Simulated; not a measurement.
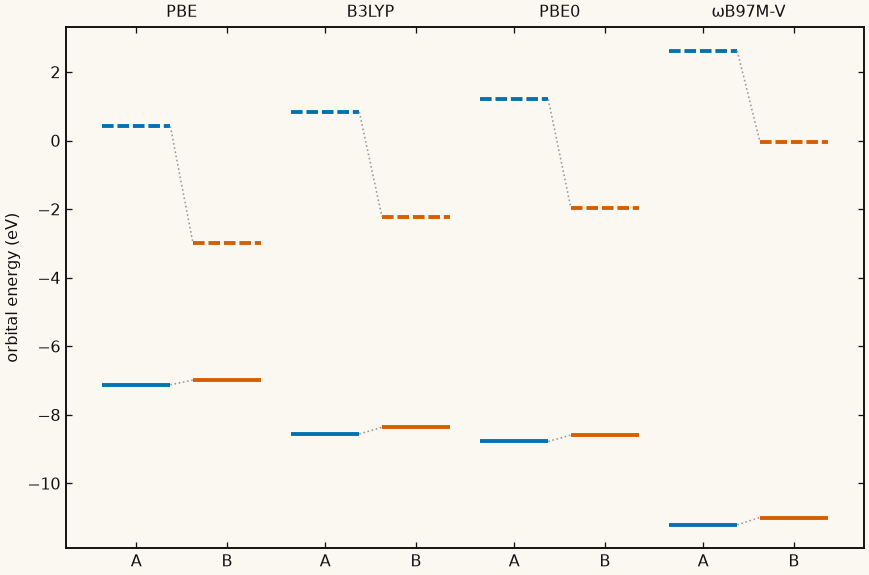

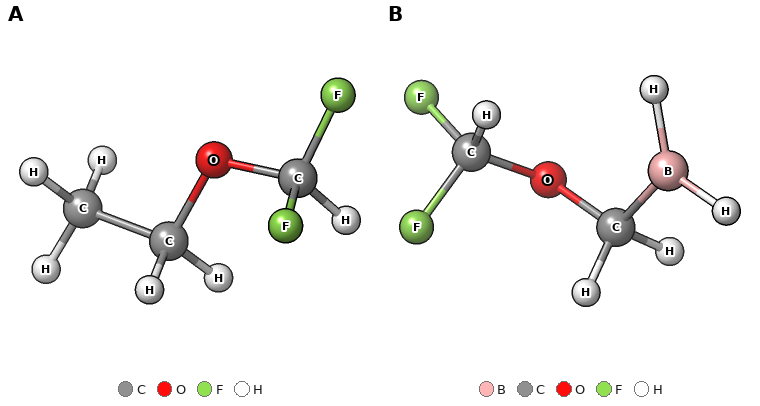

One change: A, C₃H₆F₂O (SMILES CCOC(F)F), becomes B, C₂H₅BF₂O (SMILES BCOC(F)F). CH₃ on C is replaced by BH₂. HOMO (solid) and LUMO (dashed) computed in def2-TZVPP at PBE0-D4/def2-TZVP geometries, both minima by their frequencies, gas phase. Empty levels above zero depend strongly on the basis.

**What does the change do to HOMO and LUMO?**

PBE: the HOMO rises by 0.14 eV, the LUMO falls by 3.41 eV, and the separation goes from 7.54 to 4.00 eV. B3LYP: the HOMO rises by 0.19 eV, the LUMO falls by 3.06 eV, and the separation goes from 9.40 to 6.14 eV. PBE0: the HOMO rises by 0.19 eV, the LUMO falls by 3.17 eV, and the separation goes from 9.98 to 6.62 eV. ωB97M-V: the HOMO rises by 0.21 eV, the LUMO falls by 2.64 eV, and the separation goes from 13.82 to 10.97 eV.

**Do the functionals agree on the effect?**

They agree on the direction for both levels; the HOMO shift lies between 0.14 and 0.21 eV and the LUMO shift between −3.41 and −2.64 eV, while the separations themselves differ by up to 7.0 eV between functionals.

Note: one conformer of each flexible molecule.
